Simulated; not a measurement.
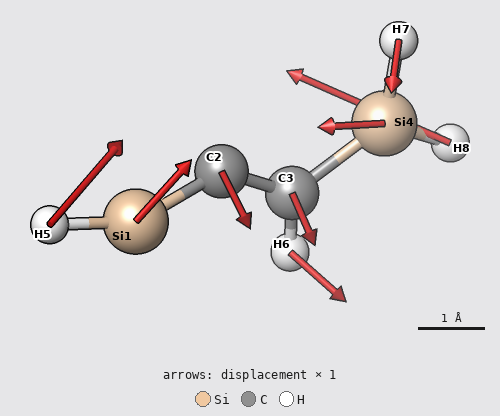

This is a relaxation of C2H4Si2. The starting structure is drawn; red arrows show the displacements, at their true length. The two geometries are superimposed by the best rigid fit.

The picture is a ball-and-stick view, seen at a tilt.

The calculation used RKS PBE0-D4/def2-TZVP. Set-up: force threshold 0.005 eV/Å; at most 200 steps.

> Which element moves most?

Hydrogen: up to 2.77 Å, against 1.31 Å for silicon.

> Describe the change and its energy.

The atom that moves furthest after the best rigid fit is H8 (2.77 Å). By element the largest moves are H 2.77 Å, Si 1.31 Å, C 1.01 Å. Near-neighbour distances that change, for instance: Si1–Si4 4.477 → 2.577 Å, C2–Si4 2.800 → 1.939 Å, Si1–C2 1.707 → 1.808 Å, C2–C3 1.400 → 1.304 Å. Among the angles between lasting bonds that change: C2–Si1–H5 154.6° → 91.4°, C2–C3–Si4 123.0° → 73.8°, Si4–C3–H6 116.6° → 147.3°. Groups turn about C2–C3 by about 145°, Si1–C2 by about 100°. Over 26 geometry steps the energy falls by 264.1 kJ/mol. The largest force component goes from 2 to 0.0018 eV/Å.

The PBE0-D4/def2-TZVP relaxation behind this (8 atoms in its input) took 2.6 min of wall time on 2 threads of Arm Neoverse N1. Launch command: `dft run in.yaml --threads 2 --pin off --events-out ev --progress --plain --max-ram 4352MiB`. The host was shared with other jobs. The program was a development build.
